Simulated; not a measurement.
## Geometry relaxation, with input and output: C3H8O2 (charge +1) (part 1 of 2)

C3H8O2, charge +1, multiplicity 2, computed with UKS PBE-D4/def2-SVP.

The geometry comes from this level: GFN2-xTB. Figures and captions count atoms from 1; the log counts them from 0 in places.

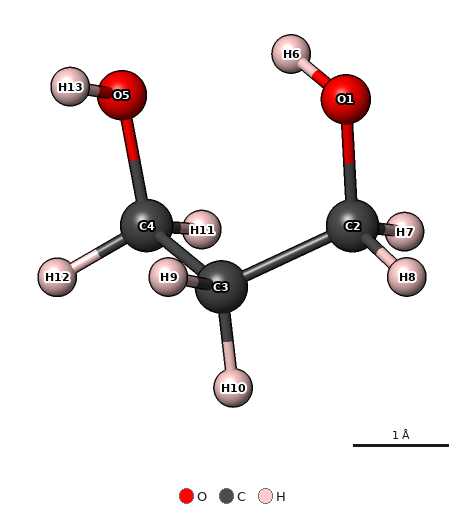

Fig. 1: The structure as given in the input (ball-and-stick view, seen at a tilt; atoms are numbered from 1 in the order of the input).

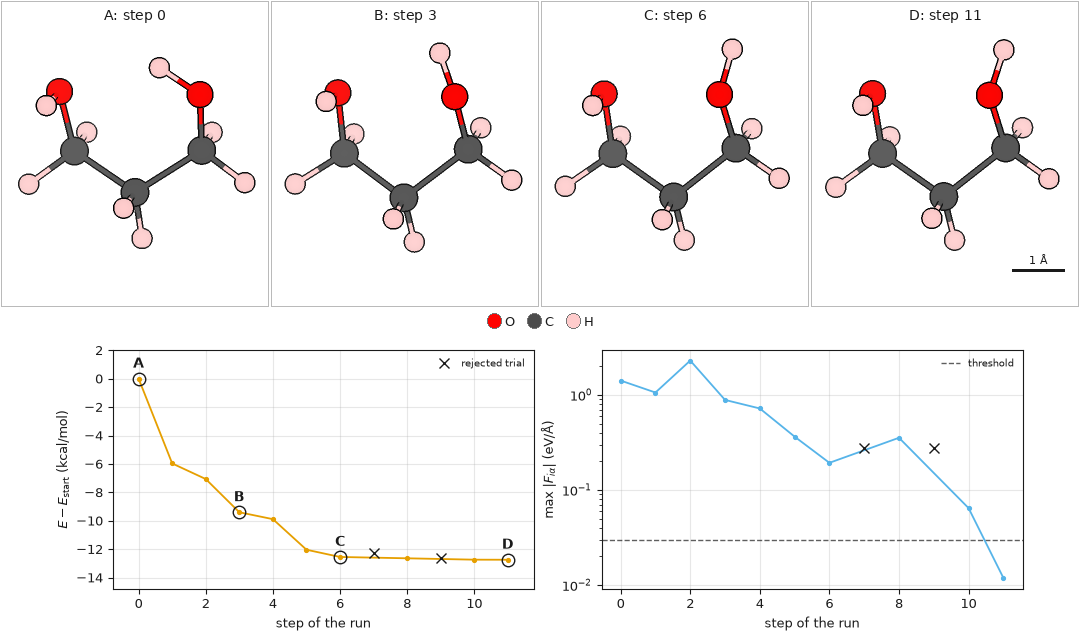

Fig. 2: Frames of the relaxation (ball-and-stick view, seen at a tilt) above the curves, on which the letters mark them (the first geometry is step 0 here and step 1 in the log).

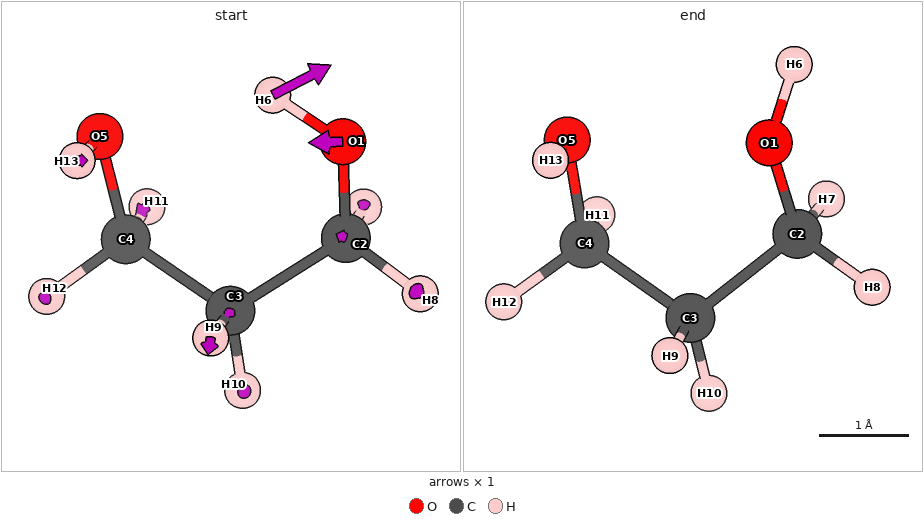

Fig. 3: Before (left) and after (right) the relaxation, at one scale (ball-and-stick view, seen at a tilt). The pink arrows give the displacements, at true length. The atom that moves furthest after the best rigid fit is H6 (0.76 Å). Largest moves by element: H 0.76 Å, O 0.40 Å, C 0.13 Å. Among the contacts that change: C2–H8 1.093 → 1.124 Å, C4–H12 1.099 → 1.122 Å, O5–H13 0.964 → 0.986 Å, C3–H10 1.090 → 1.108 Å. Among the angles that change: C2–C3–C4 111.7° → 106.8°, O1–C2–C3 112.8° → 108.2°, C3–C2–H7 109.0° → 113.4°. After 11 geometry steps the energy has fallen by 12.7 kcal/mol. Largest force component: 1.4 eV/Å at the start, 0.012 eV/Å at the end. The line search rejected the trial steps at points 7, 9 (counted from 0) and went back. (Atoms are counted from 1 in the order of the input.)

The input that produced these results follows, with the program's output.

### Input
```yaml
crystal:
  periodic: [false, false, false]
  atoms:
    - { symbol: O, position_ang: [-1.32225, 0.9914, -0.31482] }
    - { symbol: C, position_ang: [-0.96171, -0.19971, -0.96421] }
    - { symbol: C, position_ang: [0.5426, -0.48772, -0.88766] }
    - { symbol: C, position_ang: [0.98903, -0.7887, 0.54538] }
    - { symbol: O, position_ang: [0.77723, 0.29391, 1.42807] }
    - { symbol: H, position_ang: [-0.98333, 0.93823, 0.59199] }
    - { symbol: H, position_ang: [-1.51253, -1.05296, -0.53889] }
    - { symbol: H, position_ang: [-1.26585, -0.07805, -2.00733] }
    - { symbol: H, position_ang: [1.08887, 0.37994, -1.26745] }
    - { symbol: H, position_ang: [0.77622, -1.34634, -1.51786] }
    - { symbol: H, position_ang: [0.40185, -1.61412, 0.95601] }
    - { symbol: H, position_ang: [2.04788, -1.08212, 0.55074] }
    - { symbol: H, position_ang: [1.30696, 1.04273, 1.13002] }
magnetization:
  spin_polarized: true
  initial_magnetization: 1
total_charge: 1
basis:
  gaussian: { orbitals: def2-SVP }
hamiltonian:
  xc: pbe
  dispersion: d4
relax:
  f_tol: 0.03
  max_steps: 200
```

Launch command:
```bash
dft run input.yaml --threads 4 --pin off --max-ram 10240MiB --backend cpu --events-out ev --progress --plain --runs-dir out
```

### Log
```
The last accepted step is kept in [file] (removed where the run ends without a failure and the disk answers)
Engine: dft, x86_64-unknown-linux-gnu
Functional definition: PBE
  parameter kappa = 0.804
  parameter beta = 0.06672455060314922
  exchange = pbe_x(kappa = kappa, mu = beta*pi^2/3)
  correlation = pbe_c(beta = beta)
1224 factors; their error is unknown
mean field evaluation 1: about -7296.3595 eV, gradient 5.8e1 eV
mean field evaluation 2: about -7264.8945 eV, gradient 1.0e2 eV
mean field evaluation 4: about -7308.9422 eV, gradient 2.4e1 eV
mean field evaluation 8: about -7311.8246 eV, gradient 2.3e0 eV
mean field evaluation 16: about -7311.8046 eV, gradient 5.4e-2 eV
mean field evaluation 32: about -7311.4963 eV, gradient 1.6e-3 eV
mean field -7311.80463625 eV, -268.7038642628 hartree, gradient 3.1e-5 eV, S^2 0.751609; 3 other end points of the search recorded, 0 dependent functions left out
the calculation of the forces begins
reference -7311.80466944 eV, -268.7038654828 hartree; 21, 20 occupied and 89, 90 virtual orbitals, 1224 factors
relax step   1: F+E_penalty+E_count = -7311.98951788 eV  Δ(F+E_penalty+E_count) = +0.000e0 eV  max|allowed force component| = 1.414e0 eV/Å  Δτ_max = 0.0000 Å  (108 SCF iters, accepted)
these checks for a lower state are left out or cut short: starts, cluster_reference, orbital_swaps, neighbouring_geometries, increment
1224 factors; their error is unknown
mean field -7312.06227684 eV, -268.7133323800 hartree, gradient 1.6e-5 eV, S^2 0.751719; 1 other end points of the search recorded, 0 dependent functions left out
[... from here on the field's lines of each further geometry are left out, up to the last ...]
relax step   2: F+E_penalty+E_count = -7312.24823533 eV  Δ(F+E_penalty+E_count) = -2.587e-1 eV  max|allowed force component| = 1.059e0 eV/Å  Δτ_max = 0.1948 Å  (99 SCF iters, accepted)
relax step   3: F+E_penalty+E_count = -7312.29583040 eV  Δ(F+E_penalty+E_count) = -4.760e-2 eV  max|allowed force component| = 2.294e0 eV/Å  Δτ_max = 0.1935 Å  (64 SCF iters, accepted)
relax step   4: F+E_penalty+E_count = -7312.39719237 eV  Δ(F+E_penalty+E_count) = -1.014e-1 eV  max|allowed force component| = 8.851e-1 eV/Å  Δτ_max = 0.2000 Å  (35 SCF iters, accepted)
relax step   5: F+E_penalty+E_count = -7312.41823632 eV  Δ(F+E_penalty+E_count) = -2.104e-2 eV  max|allowed force component| = 7.197e-1 eV/Å  Δτ_max = 0.1999 Å  (39 SCF iters, accepted)
relax step   6: F+E_penalty+E_count = -7312.51153445 eV  Δ(F+E_penalty+E_count) = -9.330e-2 eV  max|allowed force component| = 3.639e-1 eV/Å  Δτ_max = 0.1999 Å  (34 SCF iters, accepted)
relax step   7: F+E_penalty+E_count = -7312.53364300 eV  Δ(F+E_penalty+E_count) = -2.211e-2 eV  max|allowed force component| = 1.931e-1 eV/Å  Δτ_max = 0.1745 Å  (35 SCF iters, accepted)
relax step   8: F+E_penalty+E_count = -7312.52061058 eV  Δ(F+E_penalty+E_count) = +1.303e-2 eV  max|allowed force component| = 2.768e-1 eV/Å  Δτ_max = 0.1048 Å  (35 SCF iters, rejected (line search))
relax step   9: F+E_penalty+E_count = -7312.53769877 eV  Δ(F+E_penalty+E_count) = -4.056e-3 eV  max|allowed force component| = 3.541e-1 eV/Å  Δτ_max = 0.0370 Å  (35 SCF iters, accepted)
relax step  10: F+E_penalty+E_count = -7312.53721841 eV  Δ(F+E_penalty+E_count) = +4.804e-4 eV  max|allowed force component| = 2.757e-1 eV/Å  Δτ_max = 0.0542 Å  (36 SCF iters, rejected (line search))
relax step  11: F+E_penalty+E_count = -7312.54188602 eV  Δ(F+E_penalty+E_count) = -4.187e-3 eV  max|allowed force component| = 6.453e-2 eV/Å  Δτ_max = 0.0189 Å  (36 SCF iters, accepted)
the calculation of the forces begins
reference -7312.35497078 eV, -268.7240886841 hartree; 21, 20 occupied and 89, 90 virtual orbitals, 1224 factors
relax step  12: F+E_penalty+E_count = -7312.54211627 eV  Δ(F+E_penalty+E_count) = -2.303e-4 eV  max|allowed force component| = 1.192e-2 eV/Å  Δτ_max = 0.0086 Å  (29 SCF iters, accepted)
1224 factors; their error is unknown
mean field -7312.35493535 eV, -268.7240873820 hartree, gradient 1.4e-5 eV, S^2 0.751727; 1 other end points of the search recorded, 0 dependent functions left out
the calculation of the forces begins
reference -7312.35497078 eV, -268.7240886841 hartree; 21, 20 occupied and 89, 90 virtual orbitals, 1224 factors
Total energy: -7312.54215171 eV, -268.7309674561 hartree
Atom 0 at    -0.980405     1.025851    -0.107470 Å, force    -0.006234    -0.002032     0.002320 eV/Å
Atom 1 at    -0.886456    -0.158237    -0.862055 Å, force    -0.000629     0.006573     0.011924 eV/Å
Atom 2 at     0.588667    -0.566576    -0.927982 Å, force    -0.001074     0.000654    -0.002141 eV/Å
Atom 3 at     1.048331    -0.821838     0.526884 Å, force    -0.002179     0.001998     0.004275 eV/Å
Atom 4 at     0.751971     0.262298     1.365630 Å, force     0.005917    -0.000675    -0.011635 eV/Å
Atom 5 at    -1.734710     0.991071     0.524175 Å, force     0.008539    -0.001333    -0.008206 eV/Å
Atom 6 at    -1.549784    -0.961749    -0.479446 Å, force    -0.000245     0.000146    -0.001862 eV/Å
Atom 7 at    -1.194451     0.085621    -1.915247 Å, force     0.001290    -0.003306    -0.002977 eV/Å
Atom 8 at     1.189358     0.243476    -1.391911 Å, force    -0.002089     0.000620     0.002532 eV/Å
Atom 9 at     0.723777    -1.479211    -1.542127 Å, force    -0.000986    -0.001175     0.001238 eV/Å
Atom 10 at     0.566560    -1.712585     0.974548 Å, force    -0.000977     0.000632    -0.001689 eV/Å
Atom 11 at     2.157238    -0.990487     0.491069 Å, force     0.003160    -0.000809    -0.001218 eV/Å
Atom 12 at     1.204874     1.078855     1.047922 Å, force    -0.004491    -0.001293     0.007438 eV/Å
Dipole moment:    -0.058800    -0.078882    -0.132402 e Å
```

### Trajectory as extended XYZ (Å, eV, eV/Å), 12 frames, from step=1 to step=12
```
13
Properties=species:S:1:pos:R:3:forces:R:3 step=1 energy=-7311.98952
O    -1.3222    0.9914   -0.3148    0.5091  -0.1357  -0.9830
C    -0.9617   -0.1997   -0.9642   -1.0719   0.5710   0.0272
C     0.5426   -0.4877   -0.8877    0.9674  -0.0237   0.6574
C     0.9890   -0.7887    0.5454   -1.3329   0.3253   0.0752
O     0.7772    0.2939    1.4281   -0.5580  -0.4710  -0.0738
H    -0.9833    0.9382    0.5920   -0.1531  -0.1225   1.4140
H    -1.5125   -1.0530   -0.5389   -0.1432  -0.4471   0.4174
H    -1.2658   -0.0780   -2.0073    0.0295   0.0711  -0.5697
H     1.0889    0.3799   -1.2674    0.2422   0.4318  -0.4750
H     0.7762   -1.3463   -1.5179    0.1099  -0.4440  -0.4694
H     0.4018   -1.6141    0.9560   -0.1003  -0.4998   0.2700
H     2.0479   -1.0821    0.5507    0.8104  -0.1205  -0.1603
H     1.3070    1.0427    1.1300    0.6909   0.8650  -0.1299
13
Properties=species:S:1:pos:R:3:forces:R:3 step=2 energy=-7312.24824
O    -1.2372    1.0090   -0.2969    0.7336  -0.5223   1.0588
C    -0.9552   -0.1901   -0.9706   -0.7933   0.1506   0.4529
C     0.5649   -0.5028   -0.9062    0.4971  -0.0501  -0.0286
C     0.9568   -0.7796    0.5472   -0.2855   0.2911   0.1062
O     0.7469    0.3416    1.3857   -0.1267  -0.1225  -0.2555
H    -1.1086    0.8351    0.6998   -0.4589   0.2974  -0.8821
H    -1.5199   -1.0402   -0.5247    0.0460  -0.0293  -0.0017
H    -1.2432   -0.0454   -2.0272    0.0781   0.0884  -0.2565
H     1.1159    0.3612   -1.3242    0.1068   0.0535  -0.0788
H     0.7820   -1.3814   -1.5369    0.0183  -0.1590  -0.1481
H     0.3847   -1.6162    0.9845   -0.0587  -0.1045   0.0617
H     2.0383   -1.0595    0.5518    0.2161  -0.0187  -0.0655
H     1.3595    1.0646    1.1217    0.0272   0.1255   0.0374
```

The run behind this (13 atoms in its input) took 49 s of wall time on 4 threads of Intel Xeon at 2.5 GHz (Skylake/Cascade Lake), with a peak memory of 0.29 GiB. The host was shared, so the time is rough. The program was a development build.
